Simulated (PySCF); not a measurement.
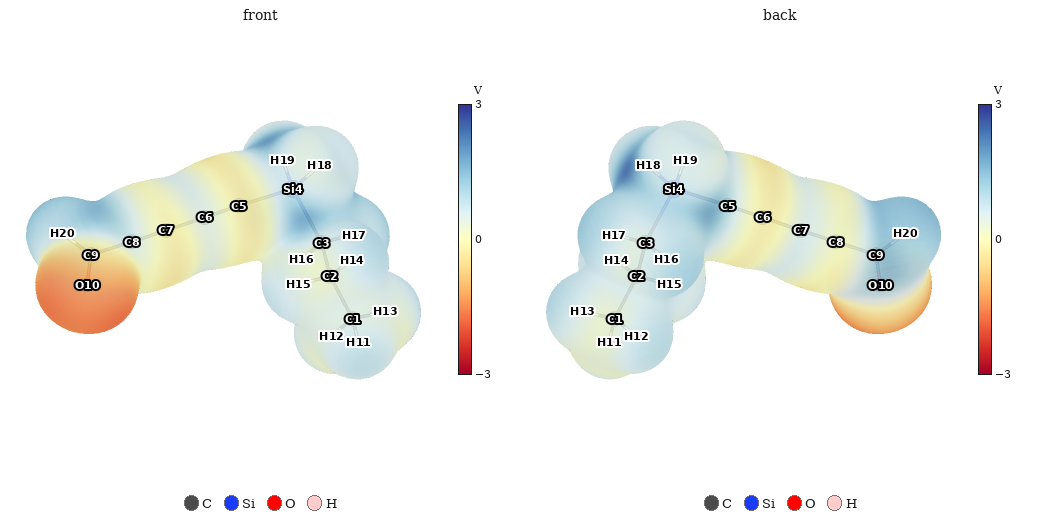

Figure 1: C8H10OSi (SMILES CCC[SiH2]C#CC#CC=O). The electrostatic potential painted on the density surface at 0.004 e/bohr³, seen from the front and from behind; the colour scale runs from red (negative) to blue (positive).

Geometry: GFN2-xTB.

Computed with PySCF 2.14.0, PBE0/pcSseg-1, SCF density, gas phase, non-relativistic.

The calculation's input:

```
{"job": {"kind": "nmr", "xc": "PBE0", "basis": "pcSseg-1"}, "charge": 0, "multiplicity": 1}
C     -2.978443     1.263602    -1.170115
C     -2.019412     0.682815    -0.137417
C     -2.079897    -0.843228    -0.101060
Si    -0.880697    -1.612486     1.160076
C      0.820414    -1.040648     0.701957
C      1.923927    -0.634080     0.394013
C      3.151954    -0.177500     0.063309
C      4.261256     0.227698    -0.225025
C      5.557852     0.698912    -0.554968
O      5.846151     1.832705    -0.841640
H     -2.919217     2.349846    -1.181450
H     -2.732276     0.897879    -2.165058
H     -4.004491     0.977922    -0.944654
H     -2.267265     1.082169     0.848799
H     -1.000948     1.001092    -0.372544
H     -1.860269    -1.228302    -1.099629
H     -3.101937    -1.152691     0.128938
H     -1.140124    -1.128802     2.520747
H     -0.901387    -3.077122     1.086142
H      6.319659    -0.109104    -0.523152
```

Launched as:

```sh
OMP_NUM_THREADS=1 python probes_run.py task.json out
```

> Where is the surface potential most negative and most positive?

The most negative region (about −1.7 V) lies over O10, the most positive (about +2.1 V) over Si4. O10 is a likely acceptor of a hydrogen bond.

The PBE0/pcSseg-1 NMR shielding run behind this (20 atoms in its input) needed 69 s on one thread of Arm Neoverse V1, with a peak memory of 1 GiB. The host was shared, so the time is rough.
